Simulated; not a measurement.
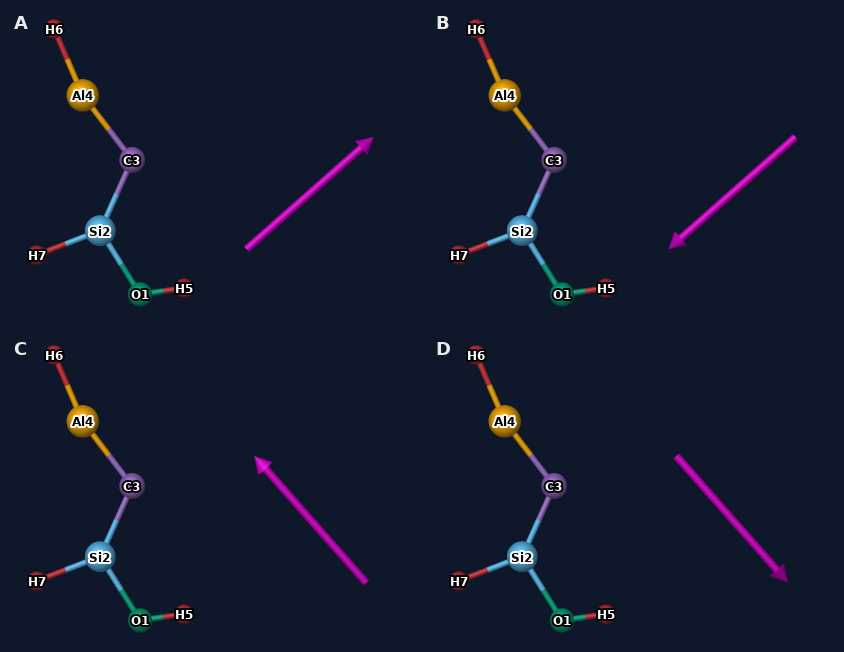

The same molecule four times, each with an arrow. Computed geometry: PBE0-D4/def2-TZVP optimisation. No frequency run is at hand to confirm it as a minimum. Properties computed with RKS PBE0-D4/def2-TZVP.

### Which arrow points along the dipole moment, from the negative to the positive end?

C. The dipole moment is 2.01 D; it points from the side of H5 to the side of H6 (the outermost atoms at the two ends).

The PBE0-D4/def2-TZVP run behind this (7 atoms in its input) took 32 s of wall time on 2 threads of Arm Neoverse V1. The host was shared, so the time is rough. The program was a development build.
